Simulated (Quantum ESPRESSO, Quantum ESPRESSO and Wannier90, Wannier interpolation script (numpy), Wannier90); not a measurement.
# honeycomb SnPb sheet capped with F on both sides: spin Hall conductivity from Wannier functions

How well does honeycomb SnPb sheet capped with F on both sides turn a charge current into a spin current?

Main program and level: Quantum ESPRESSO and Wannier90; PBE, plane waves, spinors with spin–orbit coupling; Wannier interpolation.

## (1) Starting point

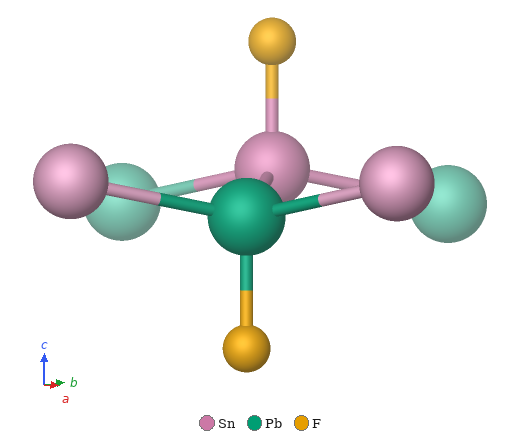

Start, viewed from the side, with the c axis up; tin pink, lead teal, fluorine orange. Some periodic images of atoms are drawn too.

The cell holds 4 atoms: 1 Sn, 1 Pb and 2 F. Its edges and angles: a = 5.067 Å, b = 5.067 Å, c = 17.590 Å, α = 90.0°, β = 90.0°, γ = 120.0°. own sheet built from covalent radii, 13 A of vacuum; start for a relaxation. Vacuum lies along c.

 

## (2) Coarse relaxation

The built sheet is only a guess, so atoms and in-plane cell are relaxed first, cheaply: no spin–orbit coupling and a coarse mesh. The height of the cell is held.

Input file relax.in:

```
&control
  calculation = 'vc-relax', prefix = 'w', outdir = './tmp', pseudo_dir = './pseudo', forc_conv_thr = 2e-03, etot_conv_thr = 1e-5, nstep = 45
/
&system
  ibrav = 0, nat = 4, ntyp = 3
  ecutwfc = 76
  occupations = 'smearing', smearing = 'fd', degauss = 0.003675
/
&electrons
  conv_thr = 1e-09, mixing_beta = 0.4, electron_maxstep = 100
/
&ions
/
&cell
  cell_dofree = '2Dxy', press_conv_thr = 2.0
/
CELL_PARAMETERS angstrom
 5.0669980000 0.0000000000 0.0000000000
 -2.5334990000 4.3881490000 0.0000000000
 0.0000000000 0.0000000000 17.5900000000
ATOMIC_SPECIES
 Sn 1.0 Sn.upf
 Pb 1.0 Pb.upf
 F 1.0 F.upf
ATOMIC_POSITIONS crystal
 Sn 0.3333333300 0.6666666700 0.5180500300
 Pb 0.6666666700 0.3333333300 0.4839397400
 F 0.3333333300 0.6666666700 0.6294769800
 F 0.6666666700 0.3333333300 0.3685332600
K_POINTS automatic
 4 4 1 0 0 0
```

The run is started by

```sh
$ OMP_NUM_THREADS=1 mpirun -n 4 pw.x -nk 4 -in relax.in > relax.out
```

The log of the run:

```text
[excerpt: banner, timings and solver notes left out]
Program PWSCF v.7.5 starts
     bravais-lattice index     =            0
     lattice parameter (alat)  =       9.5752  a.u.
     unit-cell volume          =    2639.3351 (a.u.)^3
     number of atoms/cell      =            4
     number of atomic types    =            3
     number of electrons       =        42.00
     number of Kohn-Sham states=           25
[...]
Called by electrons:
     Called by c_bands:
     Called by *egterg:
     Called by h_psi:
                                        0.00s GPU  (     425 calls)
     General routines
     Parallel routines
=------------------------------------------------------------------------------=
   JOB DONE.
=------------------------------------------------------------------------------=
=------------------------------------------------------------------------------=
   JOB DONE.
=------------------------------------------------------------------------------=
[key lines of the parts left out:]
!    total energy              =    -397.01176991 Ry
the Fermi energy is    -3.7815 ev
convergence has been achieved in  14 iterations
```

Wall time 2.9 min (4 MPI ranks of Arm Neoverse V2, shared host); 12 min of CPU time.

Over 12 geometries the lattice constant goes from 5.067 to 5.235 Å and the thickness between the outer atoms from 4.59 to 4.50 Å; the total force ends at 0.054 eV/Å.

## (3) Relaxation

A finer mesh and a tighter force limit carry the relaxation on; a new start also renews the basis for the changed cell.

Input file relax.in:

```
&control
  calculation = 'vc-relax', prefix = 'w', outdir = './tmp', pseudo_dir = './pseudo', forc_conv_thr = 4e-04, etot_conv_thr = 1e-5, nstep = 45
/
&system
  ibrav = 0, nat = 4, ntyp = 3
  ecutwfc = 76
  occupations = 'smearing', smearing = 'fd', degauss = 0.003675
/
&electrons
  conv_thr = 1e-09, mixing_beta = 0.4, electron_maxstep = 100
/
&ions
/
&cell
  cell_dofree = '2Dxy', press_conv_thr = 0.5
/
CELL_PARAMETERS angstrom
 5.2350380259 0.0000000000 0.0000000000
 -2.6175190130 4.5336759202 0.0000000000
 0.0000000000 0.0000000000 17.5900000000
ATOMIC_SPECIES
 Sn 1.0 Sn.upf
 Pb 1.0 Pb.upf
 F 1.0 F.upf
ATOMIC_POSITIONS crystal
 Sn 0.3333333333 0.6666666667 0.5140245216
 Pb 0.6666666667 0.3333333333 0.4888026544
 F 0.3333333333 0.6666666667 0.6265015619
 F 0.6666666667 0.3333333333 0.3706712720
K_POINTS automatic
 5 5 1 0 0 0
```

The log of the run:

```text
[excerpt: banner, timings and solver notes left out]
[banner, memory and clock lines left out]
     bravais-lattice index     =            0
     lattice parameter (alat)  =       9.8928  a.u.
     unit-cell volume          =    2817.2978 (a.u.)^3
     number of atoms/cell      =            4
     number of atomic types    =            3
     number of electrons       =        42.00
     number of Kohn-Sham states=           25
[...]
total   stress  (Ry/bohr**3)                   (kbar)     P=       -0.03
   0.00000093   0.00000000   0.00000000            0.14        0.00        0.00
   0.00000000   0.00000093  -0.00000000            0.00        0.14       -0.00
  -0.00000000   0.00000000  -0.00000238           -0.00        0.00       -0.35
     XML data file, charge density, pseudopotentials, collected wavefunctions
                                        0.00s GPU  (     679 calls)
                                        0.00s GPU  (     679 calls)
[key lines of the parts left out:]
!    total energy              =    -397.01364129 Ry
the Fermi energy is    -3.7932 ev
convergence has been achieved in  14 iterations
```

Run time: 4.1 min. Hardware: 4 MPI ranks; 16 min of CPU time.

Over 10 geometries the lattice constant goes from 5.235 to 5.243 Å and the thickness between the outer atoms from 4.50 to 4.47 Å; the total force ends at 0.0044 eV/Å.

## (4) Self-consistent run

Without spin–orbit coupling the spin Hall conductivity of a non-magnetic crystal vanishes, so the run uses two-component states. It also sets the energy scale for the windows of the Wannier step.

Input file scf.in:

```
&control
  calculation = 'scf', prefix = 'w', outdir = './tmp', pseudo_dir = './pseudo'
/
&system
  ibrav = 0, nat = 4, ntyp = 3
  ecutwfc = 71
  occupations = 'smearing', smearing = 'fd', degauss = 0.003675
  nbnd = 55
  noncolin = .true., lspinorb = .true.
/
&electrons
  conv_thr = 1e-09, mixing_beta = 0.4, mixing_mode = 'plain', electron_maxstep = 100
/
CELL_PARAMETERS angstrom
 5.24322391 0.00000000 0.00000000
 -2.62161196 4.54076511 0.00000000
 0.00000000 0.00000000 17.59000000
ATOMIC_SPECIES
 Sn 1.0 Sn.upf
 Pb 1.0 Pb.upf
 F 1.0 F.upf
ATOMIC_POSITIONS crystal
 Sn 0.33333333 0.66666667 0.51319609
 Pb 0.66666667 0.33333333 0.48965277
 F 0.33333333 0.66666667 0.62567389
 F 0.66666667 0.33333333 0.37147726
K_POINTS automatic
 5 5 1 0 0 0
```

The run is started by

```sh
$ OMP_NUM_THREADS=1 mpirun -n 4 pw.x -nk 4 -in scf.in > scf.out
```

The log of the run:

```text
[excerpt: banner, timings and solver notes left out]
[banner, memory and clock lines left out]
     bravais-lattice index     =            0
     lattice parameter (alat)  =       9.9083  a.u.
     unit-cell volume          =    2826.1153 (a.u.)^3
     number of atoms/cell      =            4
     number of atomic types    =            3
     number of electrons       =        42.00
     number of Kohn-Sham states=           55
     kinetic-energy cutoff     =      71.0000  Ry
     charge density cutoff     =     284.0000  Ry
     scf convergence threshold =      1.0E-09
     mixing beta               =       0.4000
     number of iterations used =            8  plain     mixing
     Exchange-correlation= PBE
                           (   1   4   3   4   0   0   0)
     Non magnetic calculation with spin-orbit
     celldm(1)=   9.908257  celldm(2)=   0.000000  celldm(3)=   0.000000
     celldm(4)=   0.000000  celldm(5)=   0.000000  celldm(6)=   0.000000
     crystal axes: (cart. coord. in units of alat)
               a(1) = (   1.000000   0.000000   0.000000 )
               a(2) = (  -0.500000   0.866025   0.000000 )
               a(3) = (   0.000000   0.000000   3.354806 )
     reciprocal axes: (cart. coord. in units 2 pi/alat)
               b(1) = (  1.000000  0.577350 -0.000000 )
               b(2) = (  0.000000  1.154701  0.000000 )
               b(3) = (  0.000000 -0.000000  0.298080 )
     PseudoPot. # 1 for Sn read from file:
     ./pseudo/Sn.upf
     Pseudo is Norm-conserving + core correction, Zval = 14.0
     Generated using ONCVPSP code by D. R. Hamann
     PseudoPot. # 2 for Pb read from file:
     ./pseudo/Pb.upf
     Pseudo is Norm-conserving + core correction, Zval = 14.0
     Generated using ONCVPSP code by D. R. Hamann
     PseudoPot. # 3 for F  read from file:
     ./pseudo/F.upf
     Pseudo is Norm-conserving + core correction, Zval =  7.0
     Generated using ONCVPSP code by D. R. Hamann
     atomic species   valence    mass     pseudopotential
     Sn               14.00     1.00000     Sn( 1.00)
     Pb               14.00     1.00000     Pb( 1.00)
     F                 7.00     1.00000     F ( 1.00)
      6 Sym. Ops. (no inversion) found
   Cartesian axes
     site n.     atom                  positions (alat units)
         1        Sn     tau(   1) = (  -0.0000000   0.5773503   1.7216734  )
[... cut ...]
    -4.2083  -4.2083  -3.4545  -3.4545  -1.9424  -1.9424  -0.7314  -0.7314
    -0.2326  -0.2326   1.6258   1.6258   2.5713   2.5713   2.9559
          k = 0.0000 0.2309 0.0000 ( 28561 PWs)   bands (ev):
   -26.8314 -26.8313 -25.8122 -25.8122 -25.4943 -25.4936 -25.4802 -25.4796
   -24.7883 -24.7881 -24.7365 -24.7365 -24.3249 -24.3242 -21.7360 -21.7360
   -21.5611 -21.5610 -19.1969 -19.1967 -19.1098 -19.1097 -19.0006 -18.9999
   -12.5891 -12.5886  -9.6978  -9.6851  -7.4671  -7.4460  -7.3779  -7.3607
    -7.2846  -7.1849  -6.7519  -6.5565  -6.5064  -6.4748  -6.1537  -6.1215
    -4.2622  -4.2055  -3.1236  -3.0534  -1.6499  -1.6495  -0.4495  -0.3601
     0.3944   0.4184   2.0971   2.1067   2.1730   2.3289   3.1344
          k = 0.0000 0.4619 0.0000 ( 28571 PWs)   bands (ev):
   -26.8312 -26.8311 -25.8130 -25.8130 -25.4946 -25.4941 -25.4793 -25.4790
   -24.7901 -24.7900 -24.7367 -24.7367 -24.3241 -24.3236 -21.7324 -21.7323
   -21.5599 -21.5598 -19.1930 -19.1928 -19.1099 -19.1097 -18.9956 -18.9951
   -12.0856 -12.0856 -10.4253 -10.4190  -7.6089  -7.6061  -7.4524  -7.4402
    -7.3607  -7.3457  -6.7892  -6.7121  -6.5286  -6.5156  -6.2901  -6.2885
    -4.5585  -4.5452  -2.9411  -2.9179  -0.9505  -0.9482   0.5569   0.6165
     1.3075   1.4383   2.1045   2.1388   3.0662   3.1171   3.6732
          k = 0.2000 0.3464 0.0000 ( 28573 PWs)   bands (ev):
   -26.8312 -26.8312 -25.8130 -25.8126 -25.4949 -25.4936 -25.4799 -25.4787
   -24.7909 -24.7885 -24.7369 -24.7364 -24.3244 -24.3235 -21.7367 -21.7294
   -21.5602 -21.5600 -19.1993 -19.1877 -19.1109 -19.1088 -18.9967 -18.9960
   -12.2167 -12.2149 -10.2448 -10.2190  -7.5515  -7.5313  -7.4782  -7.4475
    -7.3528  -7.3215  -6.8054  -6.6711  -6.5643  -6.5101  -6.2834  -6.2554
    -4.8740  -4.6272  -2.3619  -2.0671  -1.1534  -1.1356  -0.4365  -0.0260
     1.0299   1.2202   2.0326   2.3951   2.8122   2.8750   3.2558
          k = 0.2000 0.5774 0.0000 ( 28536 PWs)   bands (ev):
   -26.8311 -26.8311 -25.8135 -25.8128 -25.4952 -25.4936 -25.4798 -25.4781
   -24.7925 -24.7888 -24.7372 -24.7363 -24.3240 -24.3232 -21.7371 -21.7253
   -21.5597 -21.5594 -19.2007 -19.1821 -19.1116 -19.1082 -18.9942 -18.9938
   -11.8246 -11.8152 -10.7633 -10.7221  -7.6211  -7.5966  -7.5193  -7.4705
    -7.4122  -7.3845  -6.8006  -6.7350  -6.5897  -6.5436  -6.3233  -6.2855
    -5.1425  -4.9155  -1.9205  -1.6550  -0.5327  -0.4933   0.0378   0.2134
     0.7079   0.9893   2.4908   2.6266   2.7601   2.8770   3.7030
     the Fermi energy is    -3.7903 ev
!    total energy              =    -396.63949490 Ry
     estimated scf accuracy    <          2.4E-10 Ry
     smearing contrib. (-TS)   =      -0.00000619 Ry
     internal energy E=F+TS    =    -396.63948872 Ry
     The total energy is F=E-TS. E is the sum of the following terms:
     one-electron contribution =   -1010.56219461 Ry
     hartree contribution      =     515.97657861 Ry
     xc contribution           =    -105.78263578 Ry
     ewald contribution        =     203.72876306 Ry
     convergence has been achieved in  11 iterations
     XML data file, charge density, pseudopotentials, collected wavefunctions
                                        0.00s GPU  (     119 calls)
                                        0.00s GPU  (     119 calls)
```

Elapsed: 1.9 min, on 4 MPI ranks; 7.8 min of CPU time.

Numbers from this step:

```yaml
fermi_energy: -3.790 eV
```

The run, held to time reversal, converged; its Fermi energy lies at -3.79 eV on this program's zero.

## (5) Reference path

A path that lies mostly off the mesh serves as the test of the interpolation.

Input file bands.in:

```
&control
  calculation = 'bands', prefix = 'w', outdir = './tmp', pseudo_dir = './pseudo', verbosity = 'low'
/
&system
  ibrav = 0, nat = 4, ntyp = 3
  ecutwfc = 71
  occupations = 'smearing', smearing = 'fd', degauss = 0.003675
  nbnd = 55
  noncolin = .true., lspinorb = .true.
/
&electrons
  conv_thr = 1e-09, mixing_beta = 0.4, mixing_mode = 'plain', electron_maxstep = 100, diago_full_acc = .true.
/
CELL_PARAMETERS angstrom
 5.24322391 0.00000000 0.00000000
 -2.62161196 4.54076511 0.00000000
 0.00000000 0.00000000 17.59000000
ATOMIC_SPECIES
 Sn 1.0 Sn.upf
 Pb 1.0 Pb.upf
 F 1.0 F.upf
ATOMIC_POSITIONS crystal
 Sn 0.33333333 0.66666667 0.51319609
 Pb 0.66666667 0.33333333 0.48965277
 F 0.33333333 0.66666667 0.62567389
 F 0.66666667 0.33333333 0.37147726
K_POINTS crystal_b
4
 0.00000000 0.00000000 0.00000000 10
 0.50000000 -0.00000000 0.00000000 10
 0.33333333 0.33333333 0.00000000 10
 0.00000000 0.00000000 0.00000000 10
```

The run is started by

```sh
$ OMP_NUM_THREADS=1 mpirun -n 4 pw.x -nk 4 -in bands.in > bands.out
```

The log of the run:

```text
[excerpt: banner, timings and solver notes left out]
[banner, memory and clock lines left out]
     bravais-lattice index     =            0
     lattice parameter (alat)  =       9.9083  a.u.
     unit-cell volume          =    2826.1153 (a.u.)^3
     number of atoms/cell      =            4
     number of atomic types    =            3
     number of electrons       =        42.00
     number of Kohn-Sham states=           55
     kinetic-energy cutoff     =      71.0000  Ry
     charge density cutoff     =     284.0000  Ry
     Exchange-correlation= PBE
[...]
-26.8315 -26.8315 -25.8118 -25.8118 -25.4937 -25.4937 -25.4806 -25.4806
   -24.7870 -24.7870 -24.7363 -24.7363 -24.3250 -24.3250 -21.7382 -21.7382
   -21.5617 -21.5617 -19.1992 -19.1992 -19.1096 -19.1096 -19.0032 -19.0032
   -12.7953 -12.7953  -9.3896  -9.3896  -7.4019  -7.4019  -7.3197  -7.3197
    -7.1545  -7.1545  -6.5524  -6.5524  -6.4382  -6.4382  -5.7468  -5.7468
    -4.2082  -4.2082  -3.4544  -3.4544  -1.9424  -1.9424  -0.7314  -0.7314
    -0.2325  -0.2325   1.6259   1.6259   2.5714   2.5714   2.9558
     XML data file, pseudopotentials, collected wavefunctions
                                        0.00s GPU  (     757 calls)
                                        0.00s GPU  (     757 calls)
```

Wall time 6.9 min (4 MPI ranks).

## (6) States on the Wannier mesh

This interface needs every point of a uniform mesh, without symmetry, and many empty states for the outer window.

Input file nscf.in:

```
&control
  calculation = 'nscf', prefix = 'w', outdir = './tmp', pseudo_dir = './pseudo', verbosity = 'low'
/
&system
  ibrav = 0, nat = 4, ntyp = 3
  ecutwfc = 71
  occupations = 'smearing', smearing = 'fd', degauss = 0.003675
  nbnd = 173
  noncolin = .true., lspinorb = .true.
  nosym = .true., noinv = .true.
/
&electrons
  conv_thr = 1e-09, mixing_beta = 0.4, mixing_mode = 'plain', electron_maxstep = 100, diago_full_acc = .true.
/
CELL_PARAMETERS angstrom
 5.24322391 0.00000000 0.00000000
 -2.62161196 4.54076511 0.00000000
 0.00000000 0.00000000 17.59000000
ATOMIC_SPECIES
 Sn 1.0 Sn.upf
 Pb 1.0 Pb.upf
 F 1.0 F.upf
ATOMIC_POSITIONS crystal
 Sn 0.33333333 0.66666667 0.51319609
 Pb 0.66666667 0.33333333 0.48965277
 F 0.33333333 0.66666667 0.62567389
 F 0.66666667 0.33333333 0.37147726
K_POINTS crystal
9
 0.0000000000 0.0000000000 0.0000000000 0.11111111
 0.0000000000 0.3333333333 0.0000000000 0.11111111
 0.0000000000 0.6666666667 0.0000000000 0.11111111
 ... (the rest of the uniform mesh)
```

The run is started by

```sh
$ OMP_NUM_THREADS=1 mpirun -n 4 pw.x -nk 4 -in nscf.in > nscf.out
```

The log of the run:

```text
[excerpt: banner, timings and solver notes left out]
[banner, memory and clock lines left out]
     bravais-lattice index     =            0
     lattice parameter (alat)  =       9.9083  a.u.
     unit-cell volume          =    2826.1153 (a.u.)^3
     number of atoms/cell      =            4
     number of atomic types    =            3
     number of electrons       =        42.00
     number of Kohn-Sham states=          173
     kinetic-energy cutoff     =      71.0000  Ry
     charge density cutoff     =     284.0000  Ry
[...]
14.1561  14.1680  14.3900  14.4036  14.4678  14.4699  14.5127  14.5303
    14.6666  14.6768  14.7073  14.7157  14.7360  14.7556  14.8508  14.8594
    14.8691  14.8694  14.9715  14.9955  15.1205  15.1272  15.1525  15.1813
    15.7645  15.7851  15.8018  15.8402  16.4779  16.5006  16.5729  16.6415
    17.3416  17.3424  17.6149  17.6241  17.6396
     the Fermi energy is    -3.8305 ev
     (compare with:    -3.7903 eV, computed in scf)
     XML data file, pseudopotentials, collected wavefunctions
                                        0.00s GPU  (     273 calls)
                                        0.00s GPU  (     273 calls)
```

Run time: 15 min. Hardware: 4 MPI ranks; 62 min of CPU time.

## (7) Overlaps, projections and spin matrices

Overlaps between neighbouring points give spreads and the position operator; the spin matrices serve the spin current.

Input file pw2wan.in:

```
&inputpp
  outdir = './tmp', prefix = 'w', seedname = 'w'
  write_mmn = .true., write_amn = .true., write_spn = .true., spn_formatted = .true.
/
```

The run is started by

```sh
$ OMP_NUM_THREADS=1 mpirun -n 4 pw2wannier90.x -in pw2wan.in > pw2wannier90.out
```

The log of the run:

```text
[excerpt: banner, timings and solver notes left out]
[banner, memory and clock lines left out]
     Reading nscf_save data
     ./tmp/w.save/
     IMPORTANT: XC functional enforced from input :
     Exchange-correlation= PBE
                           (   1   4   3   4   0   0   0)
     Any further DFT definition will be discarded
     Please, verify this is what you really want
     Reading collected, re-writing distributed wavefunctions
      Spin CASE ( non-collinear )
  Wannier mode is: standalone
  -----------------
  *** Reading nnkp
  -----------------
[...]
-0.000005    0.577353    1.721687  1  1  1    1.000000
[... cut ...]
  *** Compute  A projections
  Number of local k points =        9
  AMN calculated
  ---------------
  *** Compute  M
  ---------------
  Number of local k points =        9
  MMN calculated
  ------------------
  *** Compute  Spin
  ------------------
  Number of local k points =        9
  SPIN calculated
  *** Orbital terms are not computed
  *** SHC terms are not computed
  ----------------
  *** Write bands
  ----------------
  *** Plot info is not printed
  *** Parity info is not printed
  ------------
  *** Stop pp
  ------------
     Internal routines:
     Internal routines:
```

It took 88 s on 4 MPI ranks.

(Part 1 of 3 ends here.)

[Logs and program files are shortened in this print: banners, set-up blocks, solver, clock and traceback lines can be left out without a mark of their own.]

[Logs are printed without paths, hosts, clocks, repeated set-up lines and the standing remarks that a program may print on its own settings, such as how far it seeks lower states.]

[Hosts, paths, dates, database ids (printed as entryN), source tags and the programs' standing remarks are cut or masked in the printed files.]

[Where a cell is said to come from a database of computed structures, the database is the Materials Project.]

[Lattice constants of own cells that a recipe calls measured were typed without a cited source.]
